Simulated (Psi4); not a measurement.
# SiF3 (trifluorosilyl) at UB3LYP/6-31G(d) (Cartesian functions)

What is the vertical electron affinity of SiF3 (trifluorosilyl) at UB3LYP/6-31G* (Cartesian functions)? 

Program for the calculation: Psi4 1.11.

## Step 1: The molecule

SiF3 has 4 atoms, charge 0, and is taken as a doublet. SMILES: `F[Si](F)F`. The coordinates come from a PBE0-D4/def2-TZVP relaxation.

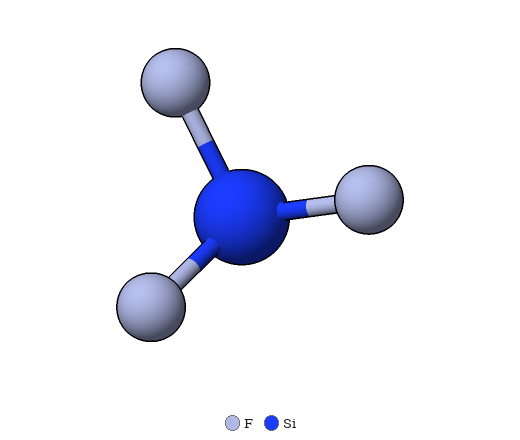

Viewed from a chosen angle; fluorine light blue, silicon blue.

## Step 2: A single-point energy at UB3LYP/6-31G(d) (Cartesian functions)

The input, job.json:

```json
{
  "schema_name": "qcschema_input",
  "schema_version": 1,
  "molecule": {
    "schema_name": "qcschema_molecule",
    "schema_version": 2,
    "symbols": ["F", "Si", "F", "F"],
    "geometry": [1.48315155, -0.95816673, 2.17639758, -0.53432006, 0.40262505, 0.44272504, -1.8788791, -1.68610813, -1.21762613, 0.93004761, 2.24164982, -1.40149648],
    "molecular_charge": 0,
    "molecular_multiplicity": 2,
    "fix_symmetry": "c1"
  },
  "driver": "energy",
  "model": {
    "method": "b3lyp",
    "basis": "6-31G*"
  },
  "keywords": {
    "reference": "uks",
    "puream": false,
    "e_convergence": 1e-09,
    "d_convergence": 1e-08,
    "scf_type": "pk",
    "dft_radial_points": 99,
    "dft_spherical_points": 590,
    "maxiter": 100
  }
}
```

Started as:

```bash
psi4 --qcschema job.json -n 1 --memory 1600MB
```

stdout:

```text
[...]
  Running in c1 symmetry.
[...]
  Nuclear repulsion =  176.798451345898798
[...]
  Multiplicity = 2
[...]
  Nalpha       = 21
  Nbeta        = 20
[...]
    Number of basis functions: 64
[...]
   @UKS iter   1:  -589.02707229906855   -4.01703e-01   9.27927e-03 ADIIS/DIIS
[...]
   @UKS iter  11:  -589.13600409001174   -3.41061e-13   7.81144e-10 DIIS
[...]
   @S^2 Observed:                7.509306885E-01
[...]
    Orbital Energies [Eh]
    ---------------------
    Alpha Occupied:
       1A    -66.250172     2A    -24.720299     3A    -24.720281
       4A    -24.720275     5A     -5.389672     6A     -3.749524
       7A     -3.748318     8A     -3.748317     9A     -1.232683
      10A     -1.205601    11A     -1.205578    12A     -0.592021
      13A     -0.520048    14A     -0.520031    15A     -0.492517
      16A     -0.464332    17A     -0.464326    18A     -0.441065
      19A     -0.441045    20A     -0.423358    21A     -0.265817
    Alpha Virtual:
      22A      0.045304    23A      0.045346    24A      0.077303
      25A      0.175117    26A      0.291901    27A      0.293870
[...]
  @UKS Final Energy:  -589.13600409001174
   => Energetics <=
    Nuclear Repulsion Energy =            176.7984513458987976
    One-Electron Energy =               -1171.3330881886338375
    Two-Electron Energy =                 447.7562057882202566
    DFT Exchange-Correlation Energy =     -42.3575730354970048
    Empirical Dispersion Energy =           0.0000000000000000
    VV10 Nonlocal Energy =                  0.0000000000000000
    Total Energy =                       -589.1360040900118520
[...]
 Multipole Moments:
 ------------------------------------------------------------------------------------
     Multipole            Electronic (a.u.)      Nuclear  (a.u.)        Total (a.u.)
 ------------------------------------------------------------------------------------
 L = 1.  Multiply by 2.5417464519 to convert [e a0] to [Debye]
 Dipole X            :          0.0454266           -0.3567990           -0.3113724
 Dipole Y            :         -0.0344048            0.2688580            0.2344532
 Dipole Z            :         -0.0377669            0.2956353            0.2578683
 Magnitude           :                                                    0.4673512
[...]
```

The result, in JSON:

```text
{
 "driver": "energy",
 "model": {
  "method": "b3lyp",
  "basis": "6-31G*"
 },
 "success": true,
 "return_result": -589.1360040900117,
 "properties": {
  "calcinfo_nbasis": 64,
  "calcinfo_nmo": 64,
  "calcinfo_nalpha": 21,
  "calcinfo_nbeta": 20,
  "calcinfo_natom": 4,
  "nuclear_repulsion_energy": 176.7984513458988,
  "return_energy": -589.1360040900117,
  "scf_one_electron_energy": -1171.3330881886338,
  "scf_two_electron_energy": 447.75620578822026,
  "scf_xc_energy": -42.357573035497005,
  "scf_dipole_moment": [-0.3113723833067409, 0.23445322933990465, 0.25786832917350966],
  "scf_total_energy": -589.1360040900117,
  "scf_iterations": 11
 }
}
```

It took 13 s on 1 thread of Intel Xeon at 2.70GHz, shared host; peak memory 0.6 GiB.

## Step 3: The singlet anion: energy and gradient at B3LYP/6-31G(d) (Cartesian functions)

The input, f3si.py:

```python
import psi4

psi4.set_memory('1600 MB')
psi4.set_num_threads(1)
psi4.core.set_output_file('psi4.out', False)

m = psi4.geometry("""
-1 1
F      1.48315155    -0.95816673     2.17639758
Si    -0.53432006     0.40262505     0.44272504
F     -1.87887910    -1.68610813    -1.21762613
F      0.93004761     2.24164982    -1.40149648
units bohr
symmetry c1
no_reorient
no_com
""")

options = {'basis': '6-31G*', 'reference': 'rks', 'puream': False, 'e_convergence': 1e-09, 'd_convergence': 1e-08, 'scf_type': 'pk', 'dft_radial_points': 99, 'dft_spherical_points': 590}
psi4.set_options(options)

result, w = psi4.gradient('B3LYP', return_wfn=True)
psi4.oeprop(w, 'WIBERG_LOWDIN_INDICES', 'LOWDIN_CHARGES', 'MAYER_INDICES')
print('gradient / Eh bohr^-1')
print(result.np.round(6))
print(f'energy = {w.energy():.10f} Eh')
```

Started as:

```bash
python f3si.py
```

psi4.out:

```text
[...]
  Running in c1 symmetry.
[...]
  Nuclear repulsion =  176.798451345898798
[...]
  Multiplicity = 1
[...]
  Nalpha       = 21
  Nbeta        = 21
[...]
    Number of basis functions: 64
[...]
   @RKS iter   1:  -589.01002985023911   -3.84661e-01   1.06074e-02 DIIS/ADIIS
[...]
   @RKS iter  10:  -589.17103322708738   -2.38742e-12   1.08070e-09 DIIS
[...]
    Orbital Energies [Eh]
    ---------------------
    Doubly Occupied:
       1A    -65.923550     2A    -24.454040     3A    -24.454031
       4A    -24.454027     5A     -5.066126     6A     -3.425947
       7A     -3.425946     8A     -3.420858     9A     -0.970686
      10A     -0.944830    11A     -0.944814    12A     -0.329819
      13A     -0.262475    14A     -0.262461    15A     -0.230529
      16A     -0.209738    17A     -0.209731    18A     -0.186771
      19A     -0.186755    20A     -0.171350    21A      0.066941
[...]
  @RKS Final Energy:  -589.17103322708738
   => Energetics <=
    Nuclear Repulsion Energy =            176.7984513458987976
    One-Electron Energy =               -1182.5302161494171287
    Two-Electron Energy =                 459.1783385035661809
    DFT Exchange-Correlation Energy =     -42.6176069271352489
    Empirical Dispersion Energy =           0.0000000000000000
    VV10 Nonlocal Energy =                  0.0000000000000000
    Total Energy =                       -589.1710332270874915
[...]
 Multipole Moments:
 ------------------------------------------------------------------------------------
     Multipole            Electronic (a.u.)      Nuclear  (a.u.)        Total (a.u.)
 ------------------------------------------------------------------------------------
 L = 1.  Multiply by 2.5417464519 to convert [e a0] to [Debye]
 Dipole X            :          3.5117359           -2.6716003            0.8401356
 Dipole Y            :         -2.6464875            2.0131253           -0.6333622
 Dipole Z            :         -2.9099550            2.2136253           -0.6963298
 Magnitude           :                                                    1.2616856
[...]
  -Total Gradient:
     Atom            X                  Y                   Z
    ------   -----------------  -----------------  -----------------
       1       -0.051986372043     0.036644605766    -0.010791428371
       2        0.094070348278    -0.070929965624    -0.077979457820
       3        0.001234573682     0.048252140034     0.042947022035
       4       -0.043250938621    -0.013990744719     0.045872033374
[...]
```

The script printed:

```text
gradient / Eh bohr^-1
[[-0.051986  0.036645 -0.010791]
 [ 0.09407  -0.07093  -0.077979]
 [ 0.001235  0.048252  0.042947]
 [-0.043251 -0.013991  0.045872]]
energy = -589.1710332271 Eh
```

Wall time 9.6 s (1 thread of Intel Xeon at 2.70GHz, shared host); peak memory 0.6 GiB.

## Step 4: Results

At UB3LYP/6-31G* (Cartesian functions):

| quantity | value |
| --- | --- |
| doublet SiF3: total energy | -589.13600 Eh |
| doublet SiF3: dipole moment | 1.19 D |
| doublet SiF3: HOMO energy (highest over α and β) | -7.23 eV |
| doublet SiF3: LUMO energy (lowest over α and β) | -3.65 eV |
| doublet SiF3: ⟨S²⟩ | 0.751 |
| singlet anion: total energy | -589.17103 Eh |
| singlet anion: HOMO energy | 1.82 eV |
| singlet anion: LUMO energy | 7.93 eV |
| singlet anion: HOMO–LUMO gap (to an unbound level, set by the basis) | 6.11 eV |
| singlet anion: largest force on an atom | 7.265 eV/Å |
| vertical electron affinity (to the singlet anion) | 0.953 eV |

At fixed nuclei the extra electron is bound by 0.95 eV (92.0 kJ/mol). The basis has no diffuse functions, so the error can be as large as this value. The HOMO (singlet anion) lies at positive energy, 1.82 eV; only total energies tell whether the electron is bound.
